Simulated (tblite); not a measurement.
**Run report: C13H13ClSi, geometry relaxation (part 1 of 2)**

- system: C13H13ClSi, SMILES C[Si](Cl)(c1ccccc1)c1ccccc1
- method: GFN2-xTB geometry optimisation, gas phase (tblite 0.8.0)

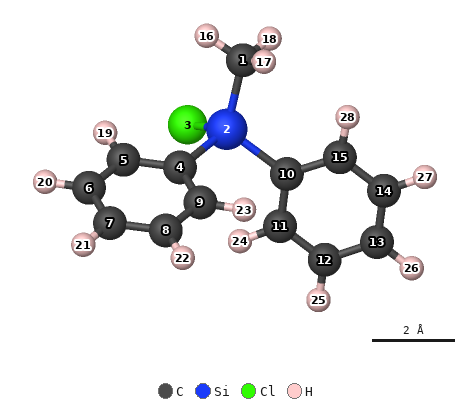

**Figure 1.** The structure as given in the input (ball-and-stick view, seen at a tilt; atoms are numbered from 1 in the order of the input). Bond lengths as drawn: Cl–Si 2.04 Å, C–C 1.39 to 1.41 Å, C–H 1.08 to 1.10 Å and C–Si 1.85 to 1.88 Å.

**The input**
```
{"job": {"xc": "GFN2-xTB", "basis": "xTB", "kind": "relax"}, "charge": 0, "multiplicity": 1}
C      0.200600    -2.738600     1.044700
Si     0.162500    -1.378400    -0.212800
Cl     0.453900    -2.148700    -2.083100
C      1.530100    -0.108800     0.047300
C      2.828900    -0.330100    -0.438600
C      3.841900     0.606700    -0.237600
C      3.590800     1.772700     0.481900
C      2.323100     2.002400     1.002500
C      1.302600     1.060900     0.790600
C     -1.451900    -0.437400    -0.324700
C     -1.635200     0.558300    -1.310100
C     -2.835500     1.267900    -1.394200
C     -3.874800     1.002900    -0.499100
C     -3.706200     0.020200     0.463100
C     -2.514800    -0.683800     0.558900
H      1.145200    -3.267900     1.047900
H      0.045500    -2.344200     2.061600
H     -0.597200    -3.476900     0.855900
H      3.074000    -1.222500    -1.008000
H      4.846000     0.427800    -0.630200
H      4.377900     2.503200     0.651500
H      2.112000     2.907300     1.563100
H      0.321500     1.289500     1.221400
H     -0.846600     0.790800    -2.019900
H     -2.952100     2.039200    -2.156700
H     -4.812500     1.552600    -0.573800
H     -4.520400    -0.187400     1.157800
H     -2.430300    -1.450300     1.337300
```

The first line tells a small driver script what to run in tblite; the rest is the geometry in Å.

Command:
```bash
OMP_NUM_THREADS=1 python <driver script> task.json out
```

**The program's output**
```
step      E/eV     max force
  0   -1108.51536    1.441
  1   -1108.59929    0.491
  2   -1108.62906    0.382
  3   -1108.64093    0.303
  4   -1108.64547    0.121
  5   -1108.64785    0.103
  6   -1108.64965    0.107
  7   -1108.65078    0.075
  8   -1108.65137    0.049
  9   -1108.65172    0.048
 10   -1108.65194    0.045
 11   -1108.65211    0.041
 12   -1108.65231    0.037
 13   -1108.65231    0.037
 14   -1108.65242    0.037
 15   -1108.65261    0.034
 16   -1108.65268    0.033
 17   -1108.65285    0.031
 18   -1108.65302    0.033
 19   -1108.65320    0.033
 20   -1108.65336    0.029
 21   -1108.65351    0.027
 22   -1108.65364    0.025
 23   -1108.65376    0.023
 24   -1108.65387    0.027
 25   -1108.65396    0.024
 26   -1108.65402    0.017
 27   -1108.65406    0.012
 28   -1108.65409    0.015
 29   -1108.65414    0.025
 30   -1108.65423    0.038
 31   -1108.65436    0.050
 32   -1108.65450    0.050
 33   -1108.65461    0.036
 34   -1108.65468    0.020
 35   -1108.65473    0.017
 36   -1108.65478    0.023
 37   -1108.65485    0.027
 38   -1108.65491    0.023
 39   -1108.65498    0.024
 40   -1108.65503    0.017
 41   -1108.65507    0.019
 42   -1108.65511    0.018
 43   -1108.65514    0.016
 44   -1108.65517    0.013
 45   -1108.65520    0.015
 46   -1108.65522    0.017
 47   -1108.65524    0.012
 48   -1108.65526    0.007
 49   -1108.65527    0.012
 50   -1108.65528    0.018
 51   -1108.65530    0.019
 52   -1108.65532    0.011
 53   -1108.65532    0.006
 54   -1108.65533    0.007
 55   -1108.65534    0.014
 56   -1108.65535    0.015
 57   -1108.65536    0.011
 58   -1108.65537    0.005
 59   -1108.65537    0.005
 60   -1108.65537    0.008
 61   -1108.65538    0.009
 62   -1108.65539    0.007
 63   -1108.65539    0.005
 64   -1108.65540    0.006
 65   -1108.65540    0.007
 66   -1108.65541    0.007
 67   -1108.65541    0.005
 68   -1108.65541    0.004
```

**Trajectory as extended XYZ (Å, eV, eV/Å), 12 frames, from step=0 to step=68**
```
28
Properties=species:S:1:pos:R:3:forces:R:3 step=0 energy=-1108.51536
C     0.2006   -2.7386    1.0447   -0.5650  -0.8040   1.0540
Si    0.1625   -1.3784   -0.2128    0.2220   0.6440  -0.9040
Cl    0.4539   -2.1487   -2.0831    0.0480  -0.1540  -0.0880
C     1.5301   -0.1088    0.0473    0.6170   0.4610   0.4190
C     2.8289   -0.3301   -0.4386    0.1740   0.4870   0.0610
C     3.8419    0.6067   -0.2376   -0.0950  -0.0200   0.1040
C     3.5908    1.7727    0.4819   -0.1430  -0.0900   0.0260
C     2.3231    2.0024    1.0025   -0.3480  -0.6330  -0.2900
C     1.3026    1.0609    0.7906    0.4140   0.4470   0.0390
C    -1.4519   -0.4374   -0.3247   -0.9350   0.5860  -0.1030
C    -1.6352    0.5583   -1.3101   -0.5270  -0.0840   0.4350
C    -2.8355    1.2679   -1.3942    0.1840  -0.1960   0.1970
C    -3.8748    1.0029   -0.4991    0.2840   0.0740  -0.3760
C    -3.7062    0.0202    0.4631   -0.1490   0.0410   0.1430
C    -2.5148   -0.6838    0.5589    0.1120  -0.0390  -0.1090
H     1.1452   -3.2679    1.0479    0.0740  -0.0560  -0.0270
H     0.0455   -2.3442    2.0616    0.0670  -0.1850  -0.4020
H    -0.5972   -3.4769    0.8559    0.3780   0.2780   0.1070
H     3.0740   -1.2225   -1.0080   -0.2460   0.1340   0.1380
H     4.8460    0.4278   -0.6302   -0.3970   0.0160   0.1120
H     4.3779    2.5032    0.6515   -0.1220  -0.1870  -0.0940
H     2.1120    2.9073    1.5631    0.0510  -0.1790  -0.0810
H     0.3215    1.2895    1.2214    0.3360  -0.3110  -0.3100
H    -0.8466    0.7908   -2.0199   -0.0790  -0.1600   0.2190
H    -2.9521    2.0392   -2.1567    0.0190  -0.2620   0.2400
H    -4.8125    1.5526   -0.5738    0.2800  -0.1530   0.0460
H    -4.5204   -0.1874    1.1578    0.2430   0.0120  -0.1660
H    -2.4303   -1.4503    1.3373    0.1030   0.3330  -0.3910
28
Properties=species:S:1:pos:R:3:forces:R:3 step=6 energy=-1108.64965
C     0.1910   -2.7438    1.0559   -0.0300  -0.0680   0.0770
Si    0.1702   -1.3520   -0.2396    0.0080  -0.0430  -0.0750
Cl    0.4623   -2.1680   -2.0964    0.0280  -0.0350   0.0340
C     1.5544   -0.0983    0.0674    0.0130   0.0280  -0.0010
C     2.8357   -0.3088   -0.4343    0.0160  -0.0090   0.0190
C     3.8443    0.6134   -0.2286    0.0140  -0.0150  -0.0060
C     3.5883    1.7703    0.4854    0.0240   0.0150   0.0080
C     2.3225    1.9959    0.9958   -0.0230  -0.0140   0.0150
C     1.3176    1.0694    0.7888   -0.0120   0.0120   0.0240
C    -1.4743   -0.4240   -0.3256   -0.0380   0.0220   0.0050
C    -1.6539    0.5601   -1.2959    0.0060   0.0110  -0.0060
C    -2.8369    1.2673   -1.3876   -0.0060   0.0020  -0.0030
C    -3.8702    0.9999   -0.5061   -0.0120   0.0190  -0.0010
C    -3.7115    0.0268    0.4638    0.0010  -0.0150   0.0050
C    -2.5239   -0.6762    0.5511    0.0080  -0.0140   0.0200
H     1.1418   -3.2711    1.0485   -0.0200   0.0340  -0.0240
H     0.0445   -2.3535    2.0599    0.0010  -0.0020  -0.0490
H    -0.5889   -3.4777    0.8650    0.0260   0.0430  -0.0030
H     3.0468   -1.2066   -0.9949   -0.0250  -0.0290  -0.0300
H     4.8308    0.4287   -0.6269    0.0240   0.0080  -0.0080
H     4.3722    2.4934    0.6452    0.0550   0.0470   0.0060
H     2.1167    2.8950    1.5571    0.0020   0.0280   0.0100
H     0.3344    1.2604    1.1955   -0.0270  -0.0420  -0.0390
H    -0.8558    0.7721   -1.9923    0.0400  -0.0080   0.0070
H    -2.9527    2.0271   -2.1468   -0.0150   0.0000  -0.0010
H    -4.7965    1.5475   -0.5741   -0.0650   0.0460  -0.0100
H    -4.5149   -0.1867    1.1532   -0.0220   0.0010   0.0130
H    -2.4148   -1.4333    1.3129    0.0300  -0.0200   0.0110
28
Properties=species:S:1:pos:R:3:forces:R:3 step=12 energy=-1108.65231
C     0.1885   -2.7442    1.0562   -0.0080   0.0090  -0.0030
Si    0.1703   -1.3535   -0.2450    0.0020   0.0010   0.0080
Cl    0.4719   -2.1823   -2.0930    0.0170  -0.0240   0.0230
C     1.5568   -0.0975    0.0666   -0.0090  -0.0100  -0.0060
C     2.8393   -0.3097   -0.4324   -0.0080   0.0020  -0.0030
C     3.8478    0.6138   -0.2263   -0.0030  -0.0100  -0.0040
C     3.5915    1.7719    0.4883   -0.0030  -0.0150   0.0040
C     2.3238    1.9956    0.9991   -0.0140  -0.0090  -0.0040
C     1.3182    1.0691    0.7899    0.0020  -0.0120  -0.0110
C    -1.4768   -0.4229   -0.3254    0.0110  -0.0040  -0.0020
C    -1.6550    0.5623   -1.2952    0.0000  -0.0080   0.0120
C    -2.8395    1.2683   -1.3866    0.0030   0.0020  -0.0030
C    -3.8741    1.0021   -0.5050    0.0080  -0.0090   0.0050
C    -3.7139    0.0273    0.4649    0.0060  -0.0060   0.0080
C    -2.5254   -0.6762    0.5530    0.0130  -0.0020  -0.0080
H     1.1414   -3.2672    1.0443   -0.0270   0.0120  -0.0010
H     0.0431   -2.3507    2.0582    0.0020  -0.0080  -0.0290
H    -0.5913   -3.4768    0.8641    0.0210   0.0220   0.0050
H     3.0412   -1.2075   -0.9986    0.0180   0.0150   0.0000
H     4.8340    0.4314   -0.6277    0.0110   0.0060   0.0020
H     4.3767    2.4974    0.6452   -0.0070  -0.0020   0.0040
H     2.1178    2.8974    1.5573   -0.0020   0.0030   0.0070
H     0.3284    1.2517    1.1857    0.0180   0.0100  -0.0100
H    -0.8508    0.7707   -1.9872   -0.0170   0.0130   0.0080
H    -2.9569    2.0268   -2.1466   -0.0080   0.0090  -0.0050
H    -4.8015    1.5519   -0.5751    0.0020  -0.0050   0.0040
H    -4.5177   -0.1862    1.1545   -0.0100   0.0010   0.0080
H    -2.4086   -1.4353    1.3134   -0.0150   0.0180  -0.0090
28
Properties=species:S:1:pos:R:3:forces:R:3 step=18 energy=-1108.65302
C     0.1872   -2.7409    1.0542   -0.0050  -0.0220   0.0240
Si    0.1706   -1.3531   -0.2460   -0.0030   0.0090  -0.0030
Cl    0.4785   -2.1917   -2.0859    0.0140  -0.0270  -0.0110
C     1.5568   -0.0990    0.0644    0.0140   0.0100  -0.0100
C     2.8397   -0.3097   -0.4341    0.0010  -0.0090  -0.0020
C     3.8479    0.6130   -0.2262    0.0130   0.0050   0.0010
C     3.5907    1.7694    0.4898   -0.0010   0.0070  -0.0010
C     2.3227    1.9940    0.9985    0.0080   0.0000   0.0040
C     1.3185    1.0676    0.7873   -0.0160  -0.0010   0.0000
C    -1.4759   -0.4228   -0.3259   -0.0120   0.0010   0.0020
C    -1.6557    0.5630   -1.2942   -0.0030   0.0140  -0.0100
C    -2.8403    1.2686   -1.3862    0.0040  -0.0030   0.0040
C    -3.8736    1.0009   -0.5040   -0.0130   0.0110  -0.0050
C    -3.7134    0.0269    0.4659    0.0080  -0.0090   0.0040
C    -2.5247   -0.6762    0.5521   -0.0070   0.0000   0.0070
H     1.1383   -3.2653    1.0431    0.0070   0.0040  -0.0040
H     0.0422   -2.3494    2.0559   -0.0040   0.0110   0.0030
H    -0.5911   -3.4740    0.8635   -0.0120   0.0050  -0.0070
H     3.0466   -1.2056   -1.0007   -0.0030  -0.0080  -0.0090
H     4.8353    0.4330   -0.6264    0.0000  -0.0020   0.0010
H     4.3741    2.4957    0.6469    0.0200   0.0120   0.0110
H     2.1170    2.8954    1.5578   -0.0050  -0.0010   0.0020
H     0.3300    1.2543    1.1829   -0.0120  -0.0090  -0.0090
H    -0.8535    0.7753   -1.9862    0.0120   0.0040  -0.0050
H    -2.9590    2.0275   -2.1460   -0.0030   0.0000   0.0030
H    -4.8007    1.5499   -0.5733   -0.0220   0.0100   0.0010
H    -4.5177   -0.1858    1.1556    0.0050  -0.0020   0.0030
H    -2.4116   -1.4335    1.3134    0.0120  -0.0130   0.0050
28
Properties=species:S:1:pos:R:3:forces:R:3 step=24 energy=-1108.65387
C     0.1838   -2.7380    1.0551    0.0000   0.0090  -0.0040
Si    0.1710   -1.3534   -0.2490    0.0050   0.0030  -0.0260
Cl    0.4942   -2.2173   -2.0774   -0.0080   0.0050   0.0100
C     1.5587   -0.0989    0.0570    0.0060   0.0040   0.0030
C     2.8435   -0.3098   -0.4375    0.0020   0.0110  -0.0050
C     3.8510    0.6137   -0.2253    0.0000   0.0070   0.0020
C     3.5920    1.7694    0.4924   -0.0010  -0.0050   0.0060
C     2.3223    1.9918    0.9989    0.0040   0.0040  -0.0060
C     1.3178    1.0663    0.7819    0.0060   0.0050  -0.0060
C    -1.4763   -0.4219   -0.3281   -0.0020   0.0020  -0.0070
C    -1.6573    0.5668   -1.2940   -0.0090   0.0030   0.0000
C    -2.8437    1.2705   -1.3843   -0.0030   0.0000   0.0030
C    -3.8771    1.0013   -0.5020    0.0040  -0.0020   0.0030
C    -3.7131    0.0266    0.4676    0.0010   0.0030  -0.0010
C    -2.5240   -0.6766    0.5518   -0.0040   0.0040  -0.0070
H     1.1352   -3.2617    1.0417   -0.0020  -0.0080   0.0130
H     0.0389   -2.3439    2.0555   -0.0030   0.0000   0.0110
H    -0.5962   -3.4683    0.8614   -0.0050  -0.0050   0.0090
H     3.0519   -1.2045   -1.0063   -0.0070   0.0070   0.0050
H     4.8395    0.4345   -0.6240   -0.0070   0.0010   0.0060
H     4.3760    2.4954    0.6543   -0.0090  -0.0120   0.0030
H     2.1139    2.8921    1.5596    0.0020  -0.0090  -0.0030
H     0.3272    1.2524    1.1733    0.0050  -0.0100  -0.0090
H    -0.8542    0.7831   -1.9847   -0.0080  -0.0040   0.0050
H    -2.9640    2.0296   -2.1441    0.0000  -0.0030   0.0100
H    -4.8061    1.5495   -0.5699    0.0150  -0.0110   0.0020
H    -4.5159   -0.1864    1.1593    0.0090  -0.0020  -0.0020
H    -2.4099   -1.4348    1.3131    0.0090   0.0040  -0.0140
```

Time and hardware: the GFN2-xTB geometry optimisation behind this (28 atoms in its input) took 3.4 s (wall time) on one thread of Intel Xeon Platinum 8488C. The host was shared, so the time is rough.
